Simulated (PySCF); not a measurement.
C2H7B: geometry relaxation (part 1 of 5)

The run: geometry relaxation of C2H7B, SMILES CBC. Method and program: B3LYP/3-21G, RKS (PySCF 2.14.0).

The geometry comes from this level: PBE0-D4/def2-TZVP. Figures and captions count atoms from 1; the log counts them from 0 in places.

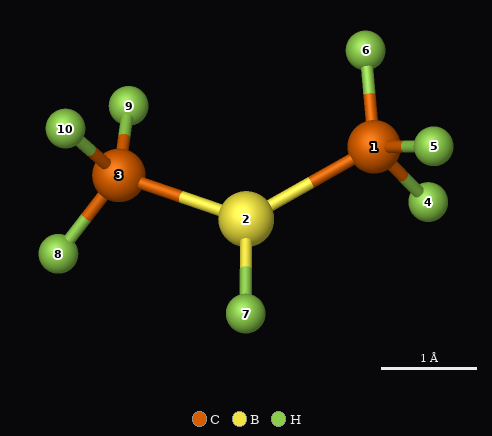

The structure as given in the input (ball-and-stick view, seen at a tilt; atoms are numbered from 1 in the order of the input).

## Input (job.py)
```python
# CBC
from pyscf import gto, dft
from pyscf.geomopt.geometric_solver import kernel as optimise

mol = gto.M(
    atom='''
C     -1.638015     1.652754    -1.147631
B      0.197665    -0.630413    -0.862471
C      1.561859    -1.311092     1.655022
H     -3.552874     0.835448    -1.109458
H     -1.498553     2.606310    -2.974429
H     -1.550898     3.041325     0.377567
H      0.584492    -1.936591    -2.685868
H      1.762548    -3.342170     1.970984
H      0.783103    -0.411015     3.341981
H      3.508088    -0.601311     1.439782
''',
    verbose=3,
    basis='3-21g',
    max_memory=1860,
    unit='bohr',
)

mf = dft.RKS(mol)
mf.xc = 'b3lyp'
mf.grids.level = 4
mf.conv_tol = 1e-10
converged, mol_eq = optimise(mf, maxsteps=60, convergence_set='GAU_TIGHT')
print('converged:', converged)
print(mol_eq.tostring())

mf.reset(mol_eq)
mol = mol_eq
mf.kernel()
if not mf.converged:
    mf = mf.newton().run(mf.mo_coeff, mf.mo_occ)
energy = mf.e_tot
print('E = %.10f Eh' % energy)
```

Hardware: 1 thread of AMD EPYC (Zen 5), 16 GiB of memory available, shared host.

Run as:
```bash
OMP_NUM_THREADS=1 python job.py
```

## The program's output
```
#|     Arguments passed to driver run_optimizer():      |#
convergence_set           GAU_TIGHT
customengine              <pyscf.geomopt.geometric_solver.PySCFEngine object>
maxiter                   60
----------------------------------------------------------
Custom engine selected.
Bonds will be generated from interatomic distances less than 1.20 times sum of covalent radii
30 internal coordinates being used (instead of 30 Cartesians)
Internal coordinate system (atoms numbered from 1):
Distance 1-2
Distance 1-4
Distance 1-5
Distance 1-6
Distance 2-3
Distance 2-7
Distance 3-8
Distance 3-9
Distance 3-10
Angle 2-1-4
Angle 2-1-5
Angle 2-1-6
Angle 4-1-5
Angle 4-1-6
Angle 5-1-6
Angle 1-2-7
Angle 3-2-7
Angle 2-3-8
Angle 2-3-9
Angle 2-3-10
Angle 8-3-9
Angle 8-3-10
Angle 9-3-10
Out-of-Plane 2-1-3-7
Dihedral 4-1-2-3
Dihedral 4-1-2-7
Dihedral 5-1-2-3
Dihedral 5-1-2-7
Dihedral 6-1-2-3
Dihedral 6-1-2-7
Dihedral 1-2-3-8
Dihedral 1-2-3-9
Dihedral 1-2-3-10
Dihedral 7-2-3-8
Dihedral 7-2-3-9
Dihedral 7-2-3-10
Translation-X 1-10
Translation-Y 1-10
Translation-Z 1-10
Rotation-A 1-10
Rotation-B 1-10
Rotation-C 1-10
<class 'geometric.internal.Distance'> : 9
<class 'geometric.internal.Angle'> : 14
<class 'geometric.internal.OutOfPlane'> : 1
<class 'geometric.internal.Dihedral'> : 12
<class 'geometric.internal.TranslationX'> : 1
<class 'geometric.internal.TranslationY'> : 1
<class 'geometric.internal.TranslationZ'> : 1
<class 'geometric.internal.RotationA'> : 1
<class 'geometric.internal.RotationB'> : 1
<class 'geometric.internal.RotationC'> : 1
> ===== Optimization Info: ====
> Job type: Energy minimization
> Maximum number of optimization cycles: 60
> Initial / maximum trust radius (Angstrom): 0.100 / 0.300
> Convergence Criteria:
> Will converge when all 5 criteria are reached:
>  |Delta-E| < 1.00e-06
>  RMS-Grad  < 1.00e-05
>  Max-Grad  < 1.50e-05
>  RMS-Disp  < 4.00e-05
>  Max-Disp  < 6.00e-05
> === End Optimization Info ===

Geometry optimization cycle 1
Cartesian coordinates (Angstrom)
 Atom        New coordinates             dX        dY        dZ
   C  -0.866800   0.874600  -0.607300    0.000000  0.000000  0.000000
   B   0.104600  -0.333600  -0.456400   -0.000000  0.000000  0.000000
   C   0.826500  -0.693800   0.875800    0.000000  0.000000 -0.000000
   H  -1.880100   0.442100  -0.587100    0.000000  0.000000  0.000000
   H  -0.793000   1.379200  -1.574000    0.000000  0.000000  0.000000
   H  -0.820700   1.609400   0.199800    0.000000  0.000000  0.000000
   H   0.309300  -1.024800  -1.421300    0.000000  0.000000  0.000000
   H   0.932700  -1.768600   1.043000    0.000000  0.000000  0.000000
   H   0.414400  -0.217500   1.768500    0.000000  0.000000  0.000000
   H   1.856400  -0.318200   0.761900    0.000000  0.000000  0.000000
converged SCF energy = -104.707637362204
--------------- RKS_Scanner gradients ---------------
         x                y                z
0 C     0.0027240740    -0.0021394076     0.0008915672
1 B    -0.0009779689     0.0032483733     0.0045528754
2 C    -0.0024419751     0.0010001302    -0.0025287684
3 H     0.0045088551     0.0007806497    -0.0001894032
4 H    -0.0008060173    -0.0018893827     0.0026451978
5 H    -0.0005223384    -0.0019408022    -0.0018384341
6 H     0.0000290985    -0.0000438265    -0.0000392959
7 H     0.0003919937     0.0032007186    -0.0007434649
8 H     0.0013643704    -0.0008906084    -0.0021670259
9 H    -0.0042696474    -0.0013267381    -0.0005806523
----------------------------------------------
cycle 1: E = -104.707637362  dE = -104.708  norm(grad) = 0.011689
Step    0 : Gradient = 3.696e-03/5.678e-03 (rms/max) Energy = -104.7076373622
Hessian Eigenvalues: 2.30000e-02 2.30000e-02 2.49898e-02 ... 3.44797e-01 3.45229e-01 3.45300e-01

Geometry optimization cycle 2
Cartesian coordinates (Angstrom)
 Atom        New coordinates             dX        dY        dZ
   C  -0.885497   0.883864  -0.619718   -0.018697  0.009264 -0.012418
   B   0.103025  -0.327650  -0.448400   -0.001574  0.005950  0.008000
   C   0.845688  -0.704540   0.885956    0.019187 -0.010740  0.010156
   H  -1.908643   0.456471  -0.601697   -0.028543  0.014371 -0.014598
   H  -0.799719   1.384010  -1.593400   -0.006719  0.004811 -0.019400
   H  -0.840093   1.630503   0.182121   -0.019393  0.021103 -0.017679
   H   0.307511  -1.018780  -1.413228   -0.001789  0.006020  0.008073
   H   0.942916  -1.786658   1.043546    0.010216 -0.018058  0.000546
   H   0.433481  -0.237109   1.788269    0.019081 -0.019609  0.019769
   H   1.884582  -0.331218   0.779177    0.028182 -0.013018  0.017277
converged SCF energy = -104.708011998297
--------------- RKS_Scanner gradients ---------------
         x                y                z
0 C     0.0015065178     0.0006363815    -0.0017041669
1 B    -0.0004375318     0.0014886039     0.0020640255
2 C    -0.0010846425    -0.0021265570    -0.0003167649
3 H    -0.0003763726    -0.0005039327    -0.0000025149
4 H    -0.0008174151     0.0002500075    -0.0000601294
5 H    -0.0000856200    -0.0002121502    -0.0000513093
6 H    -0.0000383500     0.0001252517     0.0001797927
7 H     0.0007463838     0.0000302688     0.0004453078
8 H     0.0001403586     0.0000435235    -0.0001798301
9 H     0.0004475355     0.0002676178    -0.0003709546
----------------------------------------------
cycle 2: E = -104.708011998  dE = -0.000374636  norm(grad) = 0.00452763
Step    1 : Displace = 2.651e-02/3.555e-02 (rms/max) Trust = 1.000e-01 (=) Grad = 1.432e-03/2.582e-03 (rms/max) E (change) = -104.7080119983 (-3.746e-04) Quality = 0.889
Hessian Eigenvalues: 2.29282e-02 2.30000e-02 2.49895e-02 ... 3.44763e-01 3.45266e-01 3.78875e-01

Geometry optimization cycle 3
Cartesian coordinates (Angstrom)
 Atom        New coordinates             dX        dY        dZ
   C  -0.882328   0.875232  -0.610941    0.003169 -0.008632  0.008778
   B   0.107780  -0.343393  -0.470547    0.004754 -0.015743 -0.022148
   C   0.842003  -0.693995   0.879620   -0.003685  0.010544 -0.006336
   H  -1.910812   0.458475  -0.589990   -0.002170  0.002004  0.011707
   H  -0.795444   1.389166  -1.578544    0.004275  0.005156  0.014856
   H  -0.821285   1.611580   0.201042    0.018808 -0.018923  0.018921
   H   0.312285  -1.034763  -1.435707    0.004773 -0.015983 -0.022480
   H   0.933517  -1.775554   1.051288   -0.009400  0.011104  0.007743
   H   0.414318  -0.216815   1.771087   -0.019164  0.020293 -0.017182
   H   1.883126  -0.320922   0.784917   -0.001457  0.010296  0.005740
converged SCF energy = -104.708039237278
--------------- RKS_Scanner gradients ---------------
         x                y                z
0 C     0.0012686893     0.0011993657     0.0011545306
1 B     0.0005558189    -0.0018738927    -0.0026158939
2 C    -0.0017383537     0.0003796951     0.0010904959
3 H    -0.0012380921    -0.0007449578     0.0002281106
4 H     0.0001212991     0.0001421043    -0.0004047578
5 H    -0.0003794565     0.0008062659     0.0004310034
6 H     0.0001120701    -0.0003952408    -0.0005533709
7 H    -0.0000245662    -0.0004283555    -0.0000214695
8 H     0.0000870840     0.0001888370     0.0009708705
9 H     0.0012355369     0.0007255087    -0.0002781705
----------------------------------------------
cycle 3: E = -104.708039237  dE = -2.7239e-05  norm(grad) = 0.0051472
Step    2 : Displace = 2.200e-02/3.276e-02 (rms/max) Trust = 1.414e-01 (+) Grad = 1.628e-03/3.265e-03 (rms/max) E (change) = -104.7080392373 (-2.724e-05) Quality = 0.255
Hessian Eigenvalues: 2.25510e-02 2.30000e-02 2.49894e-02 ... 3.45265e-01 3.48503e-01 4.28598e-01

Geometry optimization cycle 4
Cartesian coordinates (Angstrom)
 Atom        New coordinates             dX        dY        dZ
   C  -0.885857   0.876618  -0.613750   -0.003530  0.001386 -0.002809
   B   0.105683  -0.336169  -0.460546   -0.002096  0.007223  0.010001
   C   0.845830  -0.696343   0.881011    0.003827 -0.002348  0.001391
   H  -1.912151   0.459409  -0.596306   -0.001338  0.000934 -0.006316
   H  -0.794483   1.384939  -1.583031    0.000960 -0.004227 -0.004487
   H  -0.828860   1.616255   0.194181   -0.007575  0.004675 -0.006861
   H   0.310076  -1.027101  -1.425071   -0.002209  0.007662  0.010636
   H   0.934495  -1.778453   1.045778    0.000978 -0.002899 -0.005510
   H   0.422364  -0.223168   1.775399    0.008046 -0.006353  0.004312
   H   1.886051  -0.326927   0.784450    0.002925 -0.006005 -0.000467
converged SCF energy = -104.70809528995
--------------- RKS_Scanner gradients ---------------
         x                y                z
0 C     0.0005980322     0.0005012671    -0.0001062980
1 B     0.0000594948    -0.0001959271    -0.0002682050
2 C    -0.0006328430    -0.0003976219     0.0002668660
3 H    -0.0002756709    -0.0002822493     0.0001400002
4 H    -0.0001105006    -0.0000067099    -0.0000179751
5 H    -0.0000670880     0.0000580189     0.0000151482
6 H    -0.0000081751     0.0000142929     0.0000230425
7 H     0.0001143365     0.0000125087     0.0000183568
8 H     0.0000483456     0.0000047724     0.0000771485
9 H     0.0002746157     0.0002909269    -0.0001458150
----------------------------------------------
cycle 4: E = -104.70809529  dE = -5.60527e-05  norm(grad) = 0.00132809
Step    3 : Displace = 8.909e-03/1.330e-02 (rms/max) Trust = 1.414e-01 (=) Grad = 4.200e-04/7.936e-04 (rms/max) E (change) = -104.7080952900 (-5.605e-05) Quality = 1.119
Hessian Eigenvalues: 2.20192e-02 2.30000e-02 2.49893e-02 ... 3.45264e-01 3.45713e-01 4.24119e-01

Geometry optimization cycle 5
Cartesian coordinates (Angstrom)
 Atom        New coordinates             dX        dY        dZ
   C  -0.887950   0.875689  -0.613576   -0.002093 -0.000929  0.000174
   B   0.105463  -0.335206  -0.459356   -0.000220  0.000964  0.001189
   C   0.847924  -0.695406   0.880714    0.002094  0.000937 -0.000297
   H  -1.914292   0.460410  -0.599806   -0.002141  0.001001 -0.003500
   H  -0.792588   1.384676  -1.582143    0.001895 -0.000263  0.000888
   H  -0.831651   1.614844   0.194760   -0.002791 -0.001411  0.000579
   H   0.309878  -1.026148  -1.423917   -0.000197  0.000953  0.001154
   H   0.932252  -1.777934   1.045175   -0.002243  0.000519 -0.000603
   H   0.425092  -0.221500   1.774939    0.002728  0.001669 -0.000460
   H   1.888946  -0.330267   0.785013    0.002895 -0.003340  0.000562
converged SCF energy = -104.708101937404
--------------- RKS_Scanner gradients ---------------
         x                y                z
0 C     0.0001790293     0.0002008900    -0.0002286872
1 B    -0.0000070102     0.0000286769     0.0000437680
2 C    -0.0001433437    -0.0003169262     0.0000694581
3 H    -0.0000239468    -0.0000699349     0.0001190378
4 H    -0.0000782412    -0.0000421953     0.0000307784
5 H     0.0000293361    -0.0000197788    -0.0000205491
6 H    -0.0000150904     0.0000345002     0.0000530427
7 H     0.0000768871     0.0000597369    -0.0000090472
8 H    -0.0000193896    -0.0000202021    -0.0000317093
9 H     0.0000024381     0.0001445471    -0.0000238205
----------------------------------------------
cycle 5: E = -104.708101937  dE = -6.64745e-06  norm(grad) = 0.000566141
Step    4 : Displace = 2.892e-03/4.458e-03 (rms/max) Trust = 2.000e-01 (+) Grad = 1.790e-04/3.547e-04 (rms/max) E (change) = -104.7081019374 (-6.647e-06) Quality = 1.499
Hessian Eigenvalues: 9.54502e-03 2.30001e-02 2.49899e-02 ... 3.45265e-01 3.53778e-01 4.71901e-01

Geometry optimization cycle 6
Cartesian coordinates (Angstrom)
 Atom        New coordinates             dX        dY        dZ
   C  -0.891079   0.874126  -0.612803   -0.003129 -0.001563  0.000774
   B   0.105298  -0.334280  -0.458364   -0.000165  0.000925  0.000992
   C   0.850917  -0.693468   0.880219    0.002993  0.001938 -0.000495
   H  -1.917484   0.460694  -0.607620   -0.003192  0.000284 -0.007815
   H  -0.788551   1.386300  -1.579177    0.004037  0.001624  0.002966
   H  -0.838276   1.611158   0.197719   -0.006625 -0.003686  0.002960
   H   0.309809  -1.025258  -1.423080   -0.000069  0.000890  0.000837
   H   0.926803  -1.776593   1.046221   -0.005448  0.001341  0.001045
   H   0.431225  -0.216012   1.774050    0.006133  0.005488 -0.000889
   H   1.894224  -0.337294   0.783945    0.005278 -0.007027 -0.001068
converged SCF energy = -104.708108532405
--------------- RKS_Scanner gradients ---------------
         x                y                z
0 C    -0.0002396809    -0.0001368685    -0.0002286345
1 B    -0.0000432158     0.0001489578     0.0002077830
2 C     0.0003226731    -0.0001125236    -0.0001285659
3 H     0.0001675534     0.0001505344     0.0000937081
4 H    -0.0000218414    -0.0000582316     0.0000345597
5 H     0.0001096602    -0.0000258209    -0.0000276928
6 H    -0.0000107301     0.0000150263     0.0000277773
7 H     0.0000250845     0.0000552542    -0.0000379604
8 H    -0.0000941138    -0.0000399890    -0.0000616160
9 H    -0.0002145522     0.0000030623     0.0001228121
----------------------------------------------
cycle 6: E = -104.708108532  dE = -6.595e-06  norm(grad) = 0.00069903
Step    5 : Displace = 6.115e-03/8.837e-03 (rms/max) Trust = 2.828e-01 (+) Grad = 2.211e-04/3.651e-04 (rms/max) E (change) = -104.7081085324 (-6.595e-06) Quality = 1.436
Hessian Eigenvalues: 3.64926e-03 2.30001e-02 2.49904e-02 ... 3.45265e-01 3.67529e-01 4.86805e-01

Geometry optimization cycle 7
Cartesian coordinates (Angstrom)
 Atom        New coordinates             dX        dY        dZ
   C  -0.894850   0.872389  -0.611600   -0.003771 -0.001737  0.001203
   B   0.105065  -0.333036  -0.457055   -0.000233  0.001244  0.001310
   C   0.854371  -0.690935   0.879792    0.003453  0.002533 -0.000427
   H  -1.920736   0.459066  -0.620870   -0.003252 -0.001629 -0.013249
   H  -0.782185   1.390658  -1.573918    0.006366  0.004358  0.005259
   H  -0.850186   1.605133   0.203269   -0.011909 -0.006026  0.005550
   H   0.309758  -1.023985  -1.421964   -0.000051  0.001272  0.001116
   H   0.917762  -1.774563   1.049701   -0.009041  0.002030  0.003480
   H   0.442094  -0.206213   1.773146    0.010869  0.009799 -0.000904
   H   1.901454  -0.348806   0.779493    0.007230 -0.011512 -0.004452
converged SCF energy = -104.708116384533
--------------- RKS_Scanner gradients ---------------
         x                y                z
0 C    -0.0004874655    -0.0003931634    -0.0001703466
1 B    -0.0000607226     0.0002049964     0.0002811157
2 C     0.0005960943     0.0000798049    -0.0002823723
3 H     0.0002683526     0.0002999911     0.0000701109
4 H     0.0000186108    -0.0000596091     0.0000157537
5 H     0.0001511145    -0.0000056024    -0.0000284326
6 H    -0.0000047853    -0.0000085980    -0.0000035717
7 H    -0.0000083078     0.0000292154    -0.0000552938
8 H    -0.0001386090    -0.0000547257    -0.0000543846
9 H    -0.0003331963    -0.0000927342     0.0002294518
----------------------------------------------
cycle 7: E = -104.708116385  dE = -7.85213e-06  norm(grad) = 0.00117629
Step    6 : Displace = 1.023e-02/1.470e-02 (rms/max) Trust = 3.000e-01 (+) Grad = 3.720e-04/6.644e-04 (rms/max) E (change) = -104.7081163845 (-7.852e-06) Quality = 1.637
Hessian Eigenvalues: 1.11642e-03 2.30001e-02 2.49906e-02 ... 3.45943e-01 3.75216e-01 4.69994e-01

Geometry optimization cycle 8
Cartesian coordinates (Angstrom)
 Atom        New coordinates             dX        dY        dZ
   C  -0.904300   0.868329  -0.608371   -0.009450 -0.004061  0.003229
   B   0.104365  -0.329550  -0.453349   -0.000699  0.003486  0.003705
   C   0.862819  -0.684497   0.878992    0.008448  0.006438 -0.000800
   H  -1.926905   0.451983  -0.660327   -0.006169 -0.007082 -0.039457
   H  -0.764179   1.405617  -1.557386    0.018006  0.014959  0.016533
   H  -0.886573   1.586955   0.219809   -0.036387 -0.018177  0.016540
   H   0.309628  -1.020269  -1.418718   -0.000130  0.003716  0.003246
   H   0.891254  -1.768156   1.062448   -0.026509  0.006407  0.012747
   H   0.475437  -0.176861   1.770585    0.033343  0.029351 -0.002561
   H   1.919914  -0.382908   0.763066    0.018461 -0.034102 -0.016427
converged SCF energy = -104.708135933175
--------------- RKS_Scanner gradients ---------------
         x                y                z
0 C    -0.0007061314    -0.0007100538    -0.0000651510
1 B    -0.0000840306     0.0002753912     0.0003704079
2 C     0.0008427951     0.0003253519    -0.0004873134
3 H     0.0003544598     0.0004695996     0.0000335854
4 H     0.0000528970    -0.0000525306    -0.0000309808
5 H     0.0001779737     0.0000317996    -0.0000252546
6 H     0.0000055475    -0.0000450123    -0.0000528186
7 H    -0.0000293193    -0.0000230182    -0.0000710976
8 H    -0.0001735140    -0.0000670095    -0.0000260055
9 H    -0.0004388879    -0.0002042017     0.0003563038
----------------------------------------------
cycle 8: E = -104.708135933  dE = -1.95486e-05  norm(grad) = 0.00175378
Step    7 : Displace = 3.055e-02/4.461e-02 (rms/max) Trust = 3.000e-01 (=) Grad = 5.546e-04/1.026e-03 (rms/max) E (change) = -104.7081359332 (-1.955e-05) Quality = 1.542
Hessian Eigenvalues: 4.91997e-04 2.30000e-02 2.49906e-02 ... 3.46865e-01 3.70275e-01 4.59608e-01

Geometry optimization cycle 9
Cartesian coordinates (Angstrom)
 Atom        New coordinates             dX        dY        dZ
   C  -0.918910   0.862011  -0.603198   -0.014610 -0.006318  0.005173
   B   0.103231  -0.324027  -0.447524   -0.001134  0.005523  0.005825
   C   0.875732  -0.674373   0.877715    0.012913  0.010124 -0.001277
   H  -1.931746   0.438806  -0.728343   -0.004841 -0.013178 -0.068016
   H  -0.734956   1.433766  -1.525429    0.029223  0.028148  0.031956
   H  -0.950381   1.553250   0.247138   -0.063807 -0.033706  0.027328
   H   0.309484  -1.014151  -1.413521   -0.000144  0.006118  0.005197
   H   0.845945  -1.754193   1.088160   -0.045309  0.013963  0.025712
   H   0.534890  -0.126523   1.764053    0.059453  0.050338 -0.006533
   H   1.946088  -0.442479   0.732121    0.026173 -0.059571 -0.030946
converged SCF energy = -104.708163060402
--------------- RKS_Scanner gradients ---------------
         x                y                z
0 C    -0.0005346463    -0.0006756671     0.0000214568
1 B    -0.0000960890     0.0003041735     0.0004049849
2 C     0.0006414796     0.0003513322    -0.0004718997
3 H     0.0002913933     0.0004369540    -0.0000108829
4 H     0.0000111094    -0.0000498789    -0.0000861510
5 H     0.0001283145     0.0000306413    -0.0000238930
6 H     0.0000139686    -0.0000580408    -0.0000731127
7 H     0.0000285546    -0.0000642777    -0.0000742974
8 H    -0.0001229613    -0.0000522553    -0.0000136880
9 H    -0.0003589377    -0.0002218488     0.0003283693
```

The PySCF run behind this (10 atoms in its input) needed 61 s of wall time on one thread of AMD EPYC 9R45 (Zen 5). The machine was shared with other jobs, which can slow a run.
